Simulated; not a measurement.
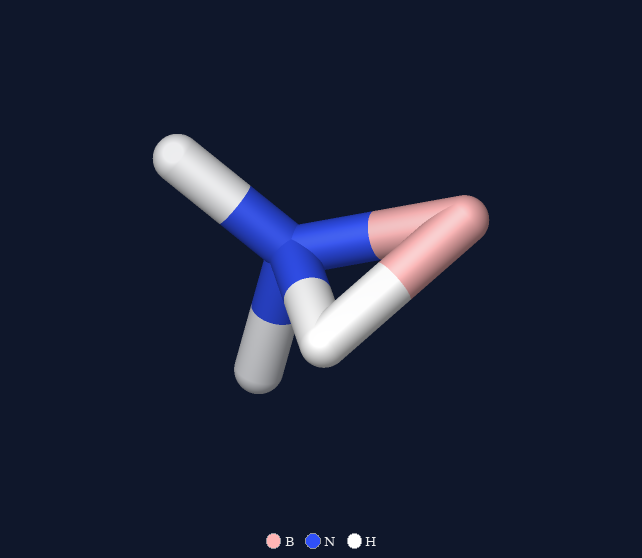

The structure as it stands in the input.

The calculation was set up as follows.

```yaml
crystal:
  periodic: [false, false, false]
  atoms:
    - {symbol: B, position_ang: [0.416321, -0.545142, 0.363516]}
    - {symbol: N, position_ang: [-0.286717, 0.375449, -0.250376]}
    - {symbol: H, position_ang: [-0.596374, 0.215023, 0.708152]}
    - {symbol: H, position_ang: [-1.252232, 0.237475, -0.549453]}
    - {symbol: H, position_ang: [0.077124, 1.301263, -0.476626]}
basis:
  gaussian: {orbitals: def2-SVP}
total_charge: 1
hamiltonian: {xc: pbe, dispersion: d4}
relax: {f_tol: 0.03, max_steps: 250}
```

It was started with:

```sh
dft run in.yaml --threads 2 --pin off --events-out ev --progress --plain --max-ram 4352MiB
```

Result (its end):

```
mean field -2199.62211292 eV, -80.8346216924 hartree, gradient 9.0e-6 eV, S^2 0.000000; 1 other end points of the search recorded, 0 dependent functions left out
the calculation of the forces begins
reference -2199.62214092 eV, -80.8346227215 hartree; 7, 7 occupied and 36, 36 virtual orbitals, 500 factors
Total energy: -2199.65385517 eV, -80.8357881986 hartree
Atom 0 at     0.641165    -0.830142     0.066945 Å, force     0.012021    -0.016058     0.002723 eV/Å
Atom 1 at    -0.388836     0.388110    -0.047474 Å, force    -0.023168     0.027173    -0.001066 eV/Å
Atom 2 at    -0.785287     0.636921     0.888681 Å, force     0.004704    -0.005463     0.004416 eV/Å
Atom 3 at    -1.187838     0.148206    -0.679379 Å, force    -0.000918    -0.007926    -0.004188 eV/Å
Atom 4 at     0.078918     1.240974    -0.433560 Å, force     0.007360     0.002274    -0.001885 eV/Å
Dipole moment:    -0.393115     0.464970    -0.043697 e Å
```

Cost: the calculation behind this (5 atoms in its input) took 2.2 s on 2 threads of Arm Neoverse V2. The host was shared, and the program was a development build.
